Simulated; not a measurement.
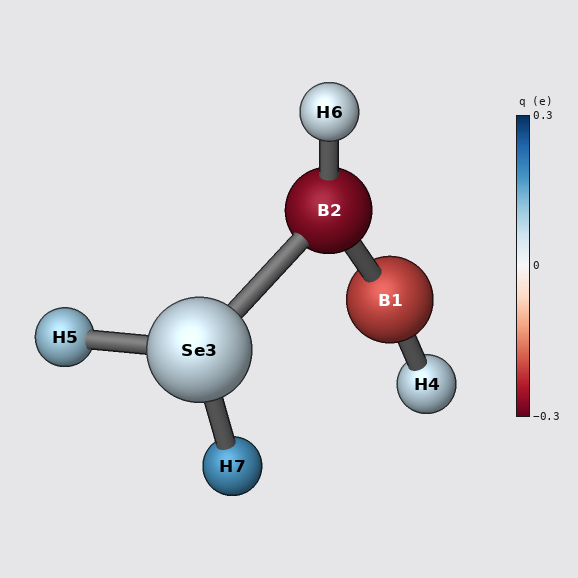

Atoms are coloured by their Mulliken charges. Computed geometry: PBE0-D4/def2-TZVP optimisation. No frequency run is at hand to confirm it as a minimum. Level of theory: RKS PBE0-D4/def2-TZVP.

List the Mulliken charges.

```json
{"atom": "B1", "value (e)": "−0.20"}
{"atom": "B2", "value (e)": "−0.27"}
{"atom": "Se3", "value (e)": "0.06"}
{"atom": "H4", "value (e)": "0.07"}
{"atom": "H5", "value (e)": "0.11"}
{"atom": "H6", "value (e)": "0.05"}
{"atom": "H7", "value (e)": "0.17"}
```

Mulliken values depend strongly on the basis set and can even reverse the polarity of a bond.

The PBE0-D4/def2-TZVP run behind this (7 atoms in its input) took 23 s (wall time) on 2 threads of Intel Xeon Platinum 8259CL. The host was shared with other jobs. The program was a development build.
